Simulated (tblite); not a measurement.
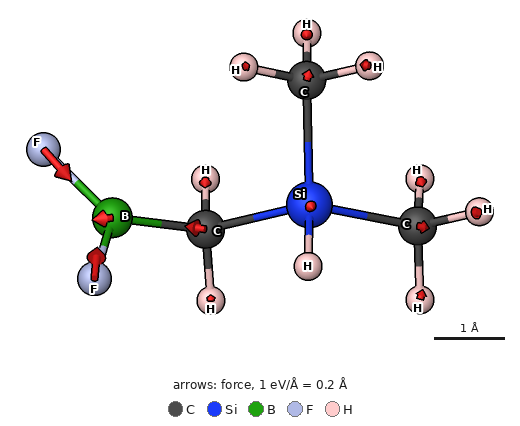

Starting geometry of C3H9BF2Si with the computed forces as red arrows. The picture is a ball-and-stick view, seen at a tilt.

These are results of GFN2-xTB geometry optimisation, gas phase in tblite, not measurements. 

Q: What follows when this structure is relaxed?

A: It isn't relaxed: the largest force vector, on an F atom, is 3.50 eV/Å. The final displacements follow the starting forces only in part (cosine between the two patterns 0.40). After 70 geometry steps the energy has fallen by 73.9 kJ/mol. An F atom moves most after the best rigid fit: 0.59 Å. By element the largest moves are F 0.59 Å, H 0.18 Å, C 0.08 Å, Si 0.04 Å, B 0.02 Å. Near-neighbour distances that change, for instance: B–F 1.455 → 1.325 Å, C–Si 1.873 → 1.931 Å, C–Si 1.866 → 1.903 Å, B–C 1.577 → 1.545 Å. Among the angles between lasting bonds that change: F–B–F 119.5° → 113.0°, C–B–F 119.5° → 123.4°, Si–C–H 108.9° → 111.6°. Among other motions, groups turn about B–C by about 30°. The run took 0.68 s on 1 thread of Arm Neoverse N1, with other jobs on the host.
